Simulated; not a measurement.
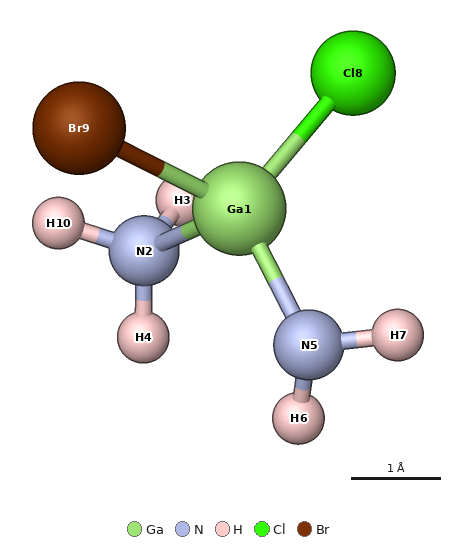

Fig. 1: The input geometry (ball-and-stick view, seen at a tilt; atoms are numbered from 1 in the order of the input). Sticks mark near contacts.

GaN$_{2}$H$_{5}$BrCl: molecular dynamics (part 1 of 3)

- system: GaN$_{2}$H$_{5}$BrCl
- method: RKS PBE/def2-SVP

It belongs to a series of runs on one base structure; here: dynamics from the highest image of the converged band. Figures and captions count atoms from 1; the log counts them from 0 in places.

### Input
```yaml
crystal:
  periodic: [false, false, false]
  atoms:
    - { symbol: Ga, position_ang: [0.024884, 0.87476, 0.042445] }
    - { symbol: "N", position_ang: [-0.083737, -0.013636, 1.970306] }
    - { symbol: H, position_ang: [-0.909187, -0.631093, 1.934804] }
    - { symbol: H, position_ang: [0.723883, -0.562338, 2.295559] }
    - { symbol: "N", position_ang: [1.65811, 0.436639, -0.740024] }
    - { symbol: H, position_ang: [2.23617, -0.214536, -0.195578] }
    - { symbol: H, position_ang: [1.546979, 0.025397, -1.674825] }
    - { symbol: Cl, position_ang: [-1.81875, -0.057829, -0.750177] }
    - { symbol: Br, position_ang: [-0.300987, 3.085041, 0.763194] }
    - { symbol: H, position_ang: [-0.270266, 0.736895, 2.652498] }
basis:
  gaussian: { orbitals: def2-SVP }
hamiltonian:
  xc: pbe
md:
  timestep: 0.5
  n_steps: 200
  ensemble: nve
  temperature: 300.0
  initial_velocities: maxwell_boltzmann
  seed: 11965
```

Run on 4 threads of Intel Xeon @ 2.50GHz (Skylake/Cascade Lake), 189 GiB of memory available, shared host.

Launched with:
```bash
dft run input.yaml --threads 4 --pin off --max-ram 5120MiB --backend cpu --events-out ev --progress --plain --runs-dir out
```

### What the program printed
```
Engine: dft, x86_64-unknown-linux-gnu
Functional definition: PBE
  parameter kappa = 0.804
  parameter beta = 0.06672455060314922
  exchange = pbe_x(kappa = kappa, mu = beta*pi^2/3)
  correlation = pbe_c(beta = beta)
1529 factors; their error is unknown
mean field evaluation 1: about -137950.3092 eV, gradient 8.6e1 eV
mean field evaluation 2: about -137893.2003 eV, gradient 1.6e2 eV
mean field evaluation 4: about -137963.9097 eV, gradient 1.6e1 eV
mean field evaluation 8: about -137964.4195 eV, gradient 2.3e-1 eV
mean field evaluation 16: about -137964.3067 eV, gradient 1.9e-3 eV
mean field -137964.30670664 eV, -5070.0947559031 hartree, gradient 2.5e-5 eV, S^2 0.000000; 0 other end points of the search recorded, 0 dependent functions left out
the calculation of the forces begins
reference -137964.30674714 eV, -5070.0947573917 hartree; 51, 51 occupied and 84, 84 virtual orbitals, 1529 factors
md step     0: t =     0.00 fs  T =   300.0 K  F+E_penalty+E_count = -137964.30670664 eV  E_kin = 0.310224 eV  conserved = -137963.99648264 eV  (29 SCF iters)
these checks for a lower state are left out or cut short: starts, cluster_reference, orbital_swaps, neighbouring_geometries, increment
1529 factors; their error is unknown
mean field -137964.28892862 eV, -5070.0941025731 hartree, gradient 2.0e-5 eV, S^2 0.000000; 0 other end points of the search recorded, 0 dependent functions left out
the calculation of the forces begins
reference -137964.28896903 eV, -5070.0941040582 hartree; 51, 51 occupied and 84, 84 virtual orbitals, 1529 factors
md step     1: t =     0.50 fs  T =   282.9 K  F+E_penalty+E_count = -137964.28892862 eV  E_kin = 0.292588 eV  conserved = -137963.99634066 eV  (30 SCF iters)
[... from here on the SCF iterations and repeated set-up lines of each step are left out, up to the last step ...]
md step     2: t =     1.00 fs  T =   237.1 K  F+E_penalty+E_count = -137964.24042822 eV  E_kin = 0.245193 eV  conserved = -137963.99523485 eV  (30 SCF iters)
md step     3: t =     1.50 fs  T =   179.7 K  F+E_penalty+E_count = -137964.17942483 eV  E_kin = 0.185864 eV  conserved = -137963.99356037 eV  (30 SCF iters)
md step     4: t =     2.00 fs  T =   135.2 K  F+E_penalty+E_count = -137964.13206486 eV  E_kin = 0.139782 eV  conserved = -137963.99228238 eV  (30 SCF iters)
md step     5: t =     2.50 fs  T =   121.5 K  F+E_penalty+E_count = -137964.11789223 eV  E_kin = 0.125637 eV  conserved = -137963.99225533 eV  (30 SCF iters)
md step     6: t =     3.00 fs  T =   139.2 K  F+E_penalty+E_count = -137964.13739984 eV  E_kin = 0.143972 eV  conserved = -137963.99342825 eV  (30 SCF iters)
md step     7: t =     3.50 fs  T =   171.9 K  F+E_penalty+E_count = -137964.17271454 eV  E_kin = 0.177794 eV  conserved = -137963.99492100 eV  (30 SCF iters)
md step     8: t =     4.00 fs  T =   197.8 K  F+E_penalty+E_count = -137964.20040571 eV  E_kin = 0.204554 eV  conserved = -137963.99585214 eV  (30 SCF iters)
md step     9: t =     4.50 fs  T =   202.1 K  F+E_penalty+E_count = -137964.20487823 eV  E_kin = 0.208969 eV  conserved = -137963.99590947 eV  (30 SCF iters)
md step    10: t =     5.00 fs  T =   182.3 K  F+E_penalty+E_count = -137964.18377286 eV  E_kin = 0.188489 eV  conserved = -137963.99528405 eV  (30 SCF iters)
md step    11: t =     5.50 fs  T =   146.3 K  F+E_penalty+E_count = -137964.14565681 eV  E_kin = 0.151306 eV  conserved = -137963.99435108 eV  (30 SCF iters)
md step    12: t =     6.00 fs  T =   107.4 K  F+E_penalty+E_count = -137964.10445961 eV  E_kin = 0.111013 eV  conserved = -137963.99344611 eV  (30 SCF iters)
md step    13: t =     6.50 fs  T =    78.7 K  F+E_penalty+E_count = -137964.07414422 eV  E_kin = 0.081349 eV  conserved = -137963.99279500 eV  (31 SCF iters)
md step    14: t =     7.00 fs  T =    70.0 K  F+E_penalty+E_count = -137964.06493670 eV  E_kin = 0.072415 eV  conserved = -137963.99252182 eV  (31 SCF iters)
md step    15: t =     7.50 fs  T =    85.6 K  F+E_penalty+E_count = -137964.08116608 eV  E_kin = 0.088492 eV  conserved = -137963.99267360 eV  (31 SCF iters)
md step    16: t =     8.00 fs  T =   123.0 K  F+E_penalty+E_count = -137964.12041676 eV  E_kin = 0.127182 eV  conserved = -137963.99323484 eV  (30 SCF iters)
md step    17: t =     8.50 fs  T =   173.8 K  F+E_penalty+E_count = -137964.17380900 eV  E_kin = 0.179687 eV  conserved = -137963.99412169 eV  (30 SCF iters)
md step    18: t =     9.00 fs  T =   224.7 K  F+E_penalty+E_count = -137964.22748825 eV  E_kin = 0.232331 eV  conserved = -137963.99515709 eV  (30 SCF iters)
md step    19: t =     9.50 fs  T =   260.7 K  F+E_penalty+E_count = -137964.26563890 eV  E_kin = 0.269592 eV  conserved = -137963.99604678 eV  (30 SCF iters)
md step    20: t =    10.00 fs  T =   269.7 K  F+E_penalty+E_count = -137964.27527092 eV  E_kin = 0.278870 eV  conserved = -137963.99640056 eV  (30 SCF iters)
md step    21: t =    10.50 fs  T =   247.9 K  F+E_penalty+E_count = -137964.25221670 eV  E_kin = 0.256333 eV  conserved = -137963.99588389 eV  (30 SCF iters)
md step    22: t =    11.00 fs  T =   204.3 K  F+E_penalty+E_count = -137964.20581993 eV  E_kin = 0.211290 eV  conserved = -137963.99452962 eV  (30 SCF iters)
md step    23: t =    11.50 fs  T =   159.3 K  F+E_penalty+E_count = -137964.15772891 eV  E_kin = 0.164738 eV  conserved = -137963.99299080 eV  (30 SCF iters)
md step    24: t =    12.00 fs  T =   134.8 K  F+E_penalty+E_count = -137964.13163967 eV  E_kin = 0.139370 eV  conserved = -137963.99226940 eV  (30 SCF iters)
md step    25: t =    12.50 fs  T =   140.8 K  F+E_penalty+E_count = -137964.13850468 eV  E_kin = 0.145625 eV  conserved = -137963.99287930 eV  (30 SCF iters)
md step    26: t =    13.00 fs  T =   169.0 K  F+E_penalty+E_count = -137964.16912617 eV  E_kin = 0.174795 eV  conserved = -137963.99433084 eV  (30 SCF iters)
md step    27: t =    13.50 fs  T =   198.8 K  F+E_penalty+E_count = -137964.20120853 eV  E_kin = 0.205585 eV  conserved = -137963.99562337 eV  (30 SCF iters)
md step    28: t =    14.00 fs  T =   210.8 K  F+E_penalty+E_count = -137964.21410713 eV  E_kin = 0.218013 eV  conserved = -137963.99609422 eV  (30 SCF iters)
md step    29: t =    14.50 fs  T =   196.8 K  F+E_penalty+E_count = -137964.19920551 eV  E_kin = 0.203495 eV  conserved = -137963.99571092 eV  (30 SCF iters)
md step    30: t =    15.00 fs  T =   160.8 K  F+E_penalty+E_count = -137964.16111306 eV  E_kin = 0.166293 eV  conserved = -137963.99482037 eV  (30 SCF iters)
md step    31: t =    15.50 fs  T =   115.1 K  F+E_penalty+E_count = -137964.11280028 eV  E_kin = 0.118975 eV  conserved = -137963.99382491 eV  (30 SCF iters)
md step    32: t =    16.00 fs  T =    73.9 K  F+E_penalty+E_count = -137964.06942789 eV  E_kin = 0.076408 eV  conserved = -137963.99301967 eV  (30 SCF iters)
md step    33: t =    16.50 fs  T =    49.3 K  F+E_penalty+E_count = -137964.04355479 eV  E_kin = 0.050988 eV  conserved = -137963.99256663 eV  (30 SCF iters)
md step    34: t =    17.00 fs  T =    48.2 K  F+E_penalty+E_count = -137964.04235007 eV  E_kin = 0.049824 eV  conserved = -137963.99252572 eV  (24 SCF iters)
md step    35: t =    17.50 fs  T =    71.2 K  F+E_penalty+E_count = -137964.06648265 eV  E_kin = 0.073595 eV  conserved = -137963.99288744 eV  (30 SCF iters)
md step    36: t =    18.00 fs  T =   112.8 K  F+E_penalty+E_count = -137964.11022661 eV  E_kin = 0.116637 eV  conserved = -137963.99358924 eV  (30 SCF iters)
md step    37: t =    18.50 fs  T =   162.5 K  F+E_penalty+E_count = -137964.16254502 eV  E_kin = 0.168039 eV  conserved = -137963.99450594 eV  (30 SCF iters)
md step    38: t =    19.00 fs  T =   206.8 K  F+E_penalty+E_count = -137964.20925964 eV  E_kin = 0.213835 eV  conserved = -137963.99542445 eV  (30 SCF iters)
md step    39: t =    19.50 fs  T =   232.6 K  F+E_penalty+E_count = -137964.23660767 eV  E_kin = 0.240575 eV  conserved = -137963.99603299 eV  (30 SCF iters)
md step    40: t =    20.00 fs  T =   232.3 K  F+E_penalty+E_count = -137964.23617613 eV  E_kin = 0.240187 eV  conserved = -137963.99598897 eV  (30 SCF iters)
md step    41: t =    20.50 fs  T =   207.8 K  F+E_penalty+E_count = -137964.20996150 eV  E_kin = 0.214833 eV  conserved = -137963.99512889 eV  (30 SCF iters)
md step    42: t =    21.00 fs  T =   172.7 K  F+E_penalty+E_count = -137964.17230885 eV  E_kin = 0.178555 eV  conserved = -137963.99375336 eV  (30 SCF iters)
md step    43: t =    21.50 fs  T =   147.1 K  F+E_penalty+E_count = -137964.14478186 eV  E_kin = 0.152118 eV  conserved = -137963.99266388 eV  (30 SCF iters)
md step    44: t =    22.00 fs  T =   146.4 K  F+E_penalty+E_count = -137964.14400996 eV  E_kin = 0.151373 eV  conserved = -137963.99263743 eV  (30 SCF iters)
md step    45: t =    22.50 fs  T =   170.8 K  F+E_penalty+E_count = -137964.17036981 eV  E_kin = 0.176664 eV  conserved = -137963.99370569 eV  (29 SCF iters)
md step    46: t =    23.00 fs  T =   205.4 K  F+E_penalty+E_count = -137964.20755654 eV  E_kin = 0.212447 eV  conserved = -137963.99510974 eV  (30 SCF iters)
md step    47: t =    23.50 fs  T =   229.8 K  F+E_penalty+E_count = -137964.23364110 eV  E_kin = 0.237638 eV  conserved = -137963.99600275 eV  (30 SCF iters)
md step    48: t =    24.00 fs  T =   230.0 K  F+E_penalty+E_count = -137964.23383044 eV  E_kin = 0.237788 eV  conserved = -137963.99604222 eV  (30 SCF iters)
md step    49: t =    24.50 fs  T =   203.9 K  F+E_penalty+E_count = -137964.20619420 eV  E_kin = 0.210798 eV  conserved = -137963.99539649 eV  (30 SCF iters)
md step    50: t =    25.00 fs  T =   159.8 K  F+E_penalty+E_count = -137964.15967039 eV  E_kin = 0.165225 eV  conserved = -137963.99444571 eV  (30 SCF iters)
md step    51: t =    25.50 fs  T =   111.1 K  F+E_penalty+E_count = -137964.10846299 eV  E_kin = 0.114926 eV  conserved = -137963.99353694 eV  (30 SCF iters)
md step    52: t =    26.00 fs  T =    71.3 K  F+E_penalty+E_count = -137964.06658633 eV  E_kin = 0.073695 eV  conserved = -137963.99289095 eV  (31 SCF iters)
md step    53: t =    26.50 fs  T =    49.9 K  F+E_penalty+E_count = -137964.04419200 eV  E_kin = 0.051583 eV  conserved = -137963.99260864 eV  (32 SCF iters)
md step    54: t =    27.00 fs  T =    51.3 K  F+E_penalty+E_count = -137964.04577661 eV  E_kin = 0.053070 eV  conserved = -137963.99270676 eV  (32 SCF iters)
md step    55: t =    27.50 fs  T =    74.1 K  F+E_penalty+E_count = -137964.06979613 eV  E_kin = 0.076646 eV  conserved = -137963.99314990 eV  (30 SCF iters)
md step    56: t =    28.00 fs  T =   111.6 K  F+E_penalty+E_count = -137964.10923797 eV  E_kin = 0.115380 eV  conserved = -137963.99385835 eV  (30 SCF iters)
md step    57: t =    28.50 fs  T =   153.1 K  F+E_penalty+E_count = -137964.15301738 eV  E_kin = 0.158326 eV  conserved = -137963.99469131 eV  (30 SCF iters)
md step    58: t =    29.00 fs  T =   186.6 K  F+E_penalty+E_count = -137964.18838051 eV  E_kin = 0.192952 eV  conserved = -137963.99542838 eV  (30 SCF iters)
md step    59: t =    29.50 fs  T =   201.9 K  F+E_penalty+E_count = -137964.20452078 eV  E_kin = 0.208744 eV  conserved = -137963.99577713 eV  (30 SCF iters)
md step    60: t =    30.00 fs  T =   195.0 K  F+E_penalty+E_count = -137964.19709799 eV  E_kin = 0.201626 eV  conserved = -137963.99547235 eV  (30 SCF iters)
md step    61: t =    30.50 fs  T =   171.7 K  F+E_penalty+E_count = -137964.17200431 eV  E_kin = 0.177513 eV  conserved = -137963.99449127 eV  (30 SCF iters)
md step    62: t =    31.00 fs  T =   146.9 K  F+E_penalty+E_count = -137964.14514528 eV  E_kin = 0.151873 eV  conserved = -137963.99327185 eV  (30 SCF iters)
md step    63: t =    31.50 fs  T =   138.1 K  F+E_penalty+E_count = -137964.13539066 eV  E_kin = 0.142786 eV  conserved = -137963.99260439 eV  (30 SCF iters)
md step    64: t =    32.00 fs  T =   154.5 K  F+E_penalty+E_count = -137964.15278707 eV  E_kin = 0.159750 eV  conserved = -137963.99303677 eV  (30 SCF iters)
md step    65: t =    32.50 fs  T =   189.9 K  F+E_penalty+E_count = -137964.19070323 eV  E_kin = 0.196387 eV  conserved = -137963.99431657 eV  (30 SCF iters)
md step    66: t =    33.00 fs  T =   226.3 K  F+E_penalty+E_count = -137964.22956247 eV  E_kin = 0.233966 eV  conserved = -137963.99559610 eV  (30 SCF iters)
md step    67: t =    33.50 fs  T =   244.8 K  F+E_penalty+E_count = -137964.24927294 eV  E_kin = 0.253105 eV  conserved = -137963.99616811 eV  (30 SCF iters)
md step    68: t =    34.00 fs  T =   236.1 K  F+E_penalty+E_count = -137964.24000913 eV  E_kin = 0.244115 eV  conserved = -137963.99589421 eV  (30 SCF iters)
md step    69: t =    34.50 fs  T =   202.9 K  F+E_penalty+E_count = -137964.20485108 eV  E_kin = 0.209775 eV  conserved = -137963.99507584 eV  (30 SCF iters)
md step    70: t =    35.00 fs  T =   156.2 K  F+E_penalty+E_count = -137964.15565151 eV  E_kin = 0.161526 eV  conserved = -137963.99412593 eV  (30 SCF iters)
md step    71: t =    35.50 fs  T =   109.7 K  F+E_penalty+E_count = -137964.10681425 eV  E_kin = 0.113463 eV  conserved = -137963.99335170 eV  (30 SCF iters)
md step    72: t =    36.00 fs  T =    74.9 K  F+E_penalty+E_count = -137964.07038537 eV  E_kin = 0.077483 eV  conserved = -137963.99290209 eV  (30 SCF iters)
md step    73: t =    36.50 fs  T =    58.7 K  F+E_penalty+E_count = -137964.05348265 eV  E_kin = 0.060674 eV  conserved = -137963.99280899 eV  (30 SCF iters)
md step    74: t =    37.00 fs  T =    62.4 K  F+E_penalty+E_count = -137964.05760800 eV  E_kin = 0.064565 eV  conserved = -137963.99304293 eV  (30 SCF iters)
md step    75: t =    37.50 fs  T =    82.7 K  F+E_penalty+E_count = -137964.07904854 eV  E_kin = 0.085504 eV  conserved = -137963.99354411 eV  (30 SCF iters)
md step    76: t =    38.00 fs  T =   111.9 K  F+E_penalty+E_count = -137964.10990382 eV  E_kin = 0.115689 eV  conserved = -137963.99421519 eV  (30 SCF iters)
md step    77: t =    38.50 fs  T =   140.1 K  F+E_penalty+E_count = -137964.13978115 eV  E_kin = 0.144881 eV  conserved = -137963.99489991 eV  (30 SCF iters)
md step    78: t =    39.00 fs  T =   157.7 K  F+E_penalty+E_count = -137964.15842793 eV  E_kin = 0.163056 eV  conserved = -137963.99537186 eV  (30 SCF iters)
md step    79: t =    39.50 fs  T =   158.6 K  F+E_penalty+E_count = -137964.15933437 eV  E_kin = 0.163954 eV  conserved = -137963.99538017 eV  (30 SCF iters)
md step    80: t =    40.00 fs  T =   143.8 K  F+E_penalty+E_count = -137964.14346714 eV  E_kin = 0.148680 eV  conserved = -137963.99478745 eV  (30 SCF iters)
md step    81: t =    40.50 fs  T =   123.0 K  F+E_penalty+E_count = -137964.12097020 eV  E_kin = 0.127200 eV  conserved = -137963.99377054 eV  (30 SCF iters)
md step    82: t =    41.00 fs  T =   111.3 K  F+E_penalty+E_count = -137964.10798966 eV  E_kin = 0.115095 eV  conserved = -137963.99289447 eV  (30 SCF iters)
md step    83: t =    41.50 fs  T =   121.0 K  F+E_penalty+E_count = -137964.11796186 eV  E_kin = 0.125159 eV  conserved = -137963.99280301 eV  (30 SCF iters)
md step    84: t =    42.00 fs  T =   153.3 K  F+E_penalty+E_count = -137964.15218009 eV  E_kin = 0.158531 eV  conserved = -137963.99364866 eV  (30 SCF iters)
md step    85: t =    42.50 fs  T =   196.1 K  F+E_penalty+E_count = -137964.19769167 eV  E_kin = 0.202796 eV  conserved = -137963.99489568 eV  (30 SCF iters)
md step    86: t =    43.00 fs  T =   231.5 K  F+E_penalty+E_count = -137964.23515722 eV  E_kin = 0.239367 eV  conserved = -137963.99579045 eV  (30 SCF iters)
md step    87: t =    43.50 fs  T =   245.7 K  F+E_penalty+E_count = -137964.25007012 eV  E_kin = 0.254123 eV  conserved = -137963.99594690 eV  (30 SCF iters)
md step    88: t =    44.00 fs  T =   235.4 K  F+E_penalty+E_count = -137964.23891672 eV  E_kin = 0.243444 eV  conserved = -137963.99547224 eV  (30 SCF iters)
md step    89: t =    44.50 fs  T =   206.3 K  F+E_penalty+E_count = -137964.20805442 eV  E_kin = 0.213341 eV  conserved = -137963.99471359 eV  (30 SCF iters)
md step    90: t =    45.00 fs  T =   168.9 K  F+E_penalty+E_count = -137964.16869097 eV  E_kin = 0.174706 eV  conserved = -137963.99398502 eV  (30 SCF iters)
md step    91: t =    45.50 fs  T =   134.0 K  F+E_penalty+E_count = -137964.13201040 eV  E_kin = 0.138552 eV  conserved = -137963.99345838 eV  (30 SCF iters)
md step    92: t =    46.00 fs  T =   109.4 K  F+E_penalty+E_count = -137964.10628222 eV  E_kin = 0.113093 eV  conserved = -137963.99318966 eV  (30 SCF iters)
md step    93: t =    46.50 fs  T =    99.2 K  F+E_penalty+E_count = -137964.09576148 eV  E_kin = 0.102579 eV  conserved = -137963.99318229 eV  (30 SCF iters)
md step    94: t =    47.00 fs  T =   103.6 K  F+E_penalty+E_count = -137964.10052753 eV  E_kin = 0.107106 eV  conserved = -137963.99342118 eV  (30 SCF iters)
md step    95: t =    47.50 fs  T =   118.8 K  F+E_penalty+E_count = -137964.11675480 eV  E_kin = 0.122890 eV  conserved = -137963.99386522 eV  (30 SCF iters)
md step    96: t =    48.00 fs  T =   138.3 K  F+E_penalty+E_count = -137964.13747683 eV  E_kin = 0.143053 eV  conserved = -137963.99442342 eV  (30 SCF iters)
md step    97: t =    48.50 fs  T =   154.0 K  F+E_penalty+E_count = -137964.15416738 eV  E_kin = 0.159230 eV  conserved = -137963.99493704 eV  (30 SCF iters)
md step    98: t =    49.00 fs  T =   158.7 K  F+E_penalty+E_count = -137964.15933211 eV  E_kin = 0.164137 eV  conserved = -137963.99519539 eV  (30 SCF iters)
md step    99: t =    49.50 fs  T =   149.7 K  F+E_penalty+E_count = -137964.14978208 eV  E_kin = 0.154777 eV  conserved = -137963.99500550 eV  (30 SCF iters)
md step   100: t =    50.00 fs  T =   130.6 K  F+E_penalty+E_count = -137964.12941281 eV  E_kin = 0.135082 eV  conserved = -137963.99433114 eV  (29 SCF iters)
md step   101: t =    50.50 fs  T =   112.1 K  F+E_penalty+E_count = -137964.10938315 eV  E_kin = 0.115944 eV  conserved = -137963.99343921 eV  (30 SCF iters)
md step   102: t =    51.00 fs  T =   107.2 K  F+E_penalty+E_count = -137964.10370804 eV  E_kin = 0.110837 eV  conserved = -137963.99287139 eV  (30 SCF iters)
md step   103: t =    51.50 fs  T =   123.8 K  F+E_penalty+E_count = -137964.12105851 eV  E_kin = 0.127973 eV  conserved = -137963.99308519 eV  (30 SCF iters)
md step   104: t =    52.00 fs  T =   158.7 K  F+E_penalty+E_count = -137964.15813711 eV  E_kin = 0.164125 eV  conserved = -137963.99401227 eV  (30 SCF iters)
```

Run time: the PBE/def2-SVP dynamics run behind this (10 atoms in its input) took 11 min of wall time on 4 threads of Intel Xeon at 2.5 GHz (Skylake/Cascade Lake). The machine was shared, and the program was a development build.
